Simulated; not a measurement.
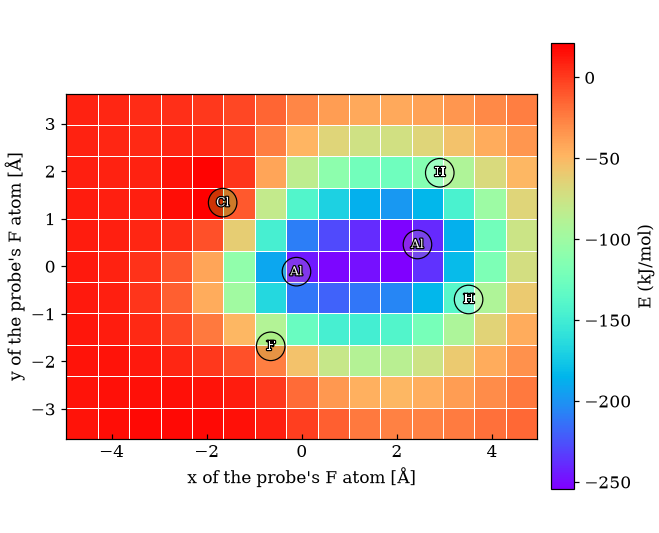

Energy landscape of Al₂ClFH₂ (SMILES [F][Al]([AlH2])[Cl]) with the probe F-. 
- The probe is moved over a plane parallel to the molecule's main plane, 2.37 Å above it.
- First axis: x of the probe's F atom. Second axis: y of the probe's F atom.
- Nothing is relaxed (molecule and probe rigid).
- The grid has 15 × 11 points.
- Points are written as (first, second).
- All energies are given in kJ/mol relative to molecule and probe far apart, each relaxed in its own basis (no counterpoise correction).
- Theory: RHF/def2-SVPD.

Drawn: one coloured cell a grid point, labelled circles for the molecule's atoms, projected on the plane. 

### What does the map say about the system?

The lowest grid point is at (1.98 Å, 0.00 Å) [nearest 1 Al at 2.46 Å], −254 kJ/mol from molecule and probe far apart, each relaxed in its own basis (no counterpoise correction). The bottom of the well lies between grid points, at about (2.06 Å, 0.33 Å), about 7.1 kJ/mol lower on the interpolated surface. The highest grid point, (−1.98 Å, 1.32 Å) [nearest 1 Cl at 2.39 Å], lies 275 kJ/mol above the lowest. Fitted over the points near the minimum, the curvatures are about 0.78 and 1.5 eV/Å² along the soft and the stiff direction.

The whole map (165 points run) took 10 min on 1 thread of Arm Neoverse V2, with other jobs on the host.
